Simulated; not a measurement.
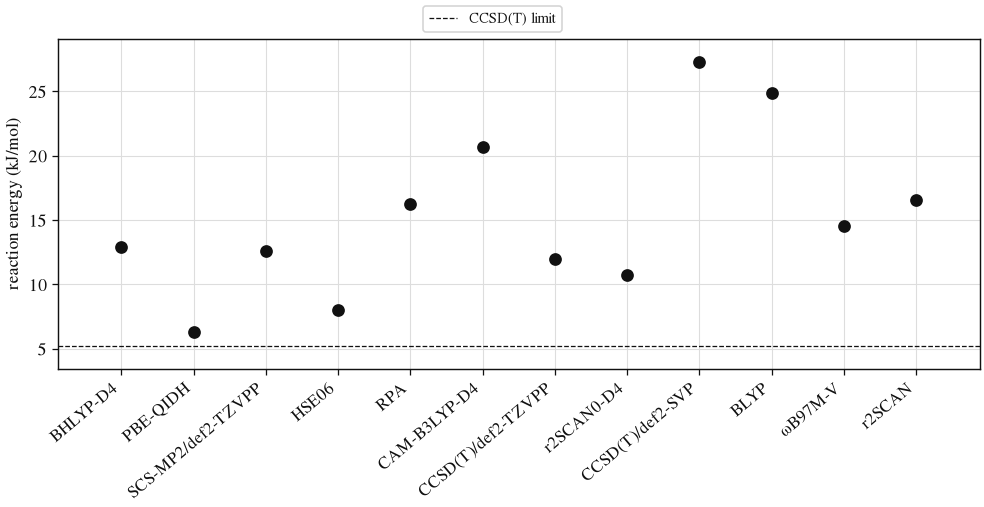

Electronic reaction energy of GeHSCl₂F ([F][Ge]([SH])([Cl])[Cl]) + H₂S (S) → GeH₂S₂Cl₂ ([SH][Ge]([SH])([Cl])[Cl]) + HF (F) (SMILES in brackets) at several levels (functionals in def2-TZVPP unless a basis is named), isolated molecules at PBE0-D4 triple-zeta geometries, minima by their frequencies, no zero-point or thermal terms. The line is frozen-core CCSD(T) at the basis limit (MP2 extrapolated from triple and quadruple zeta, plus CCSD(T) less MP2 in a smaller set). PBE-QIDH and RPA hold a correlation term that converges slowly with the basis, so part of the distance to the limit is basis error. No dispersion term is added to PBE-QIDH, HSE06, BLYP and r2SCAN. The distance of SCS-MP2/def2-TZVPP, CCSD(T)/def2-TZVPP and CCSD(T)/def2-SVP to the limit includes basis error. The limit lies 6.7 kJ/mol from CCSD(T)/def2-TZVPP, so the line itself is uncertain by a part of that.

Q: Which level comes closest to the line (CCSD(T) limit), and which misses most?

A: Closest PBE-QIDH (6.3 kJ/mol), against 5.2 kJ/mol; farthest CCSD(T)/def2-SVP (27.3 kJ/mol).

Q: What do zero-point energy and temperature add?

A: Zero-point change 3.8 kJ/mol; at 298.15 K and 1 bar the CCSD(T) limit plus thermal terms gives an enthalpy of reaction of 10.7 and a free energy of 14.9 kJ/mol (harmonic PBE0-D4 modes, ideal gas).

Note: no scalar relativity up to krypton; outer-core shells are correlated without core-valence functions, which makes the correlated values less sure.
